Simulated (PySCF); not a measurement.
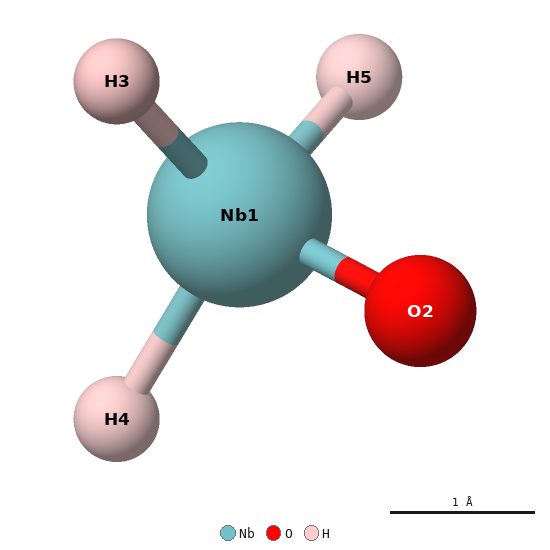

The species is neutral and a spin singlet. Computed geometry: PBE0/def2-TZVP with core potentials optimisation.

List the bonds and their lengths.

| bond | length (Å) |
| --- | --- |
| Nb1–O2 | 1.669 |
| Nb1–H3 | 1.771 |
| Nb1–H4 | 1.771 |
| Nb1–H5 | 1.771 |

The search tried a few shapes and spins; others may lie lower.

The run behind this (5 atoms in its input) took 45 s (wall time) on 4 threads (processor not recorded).
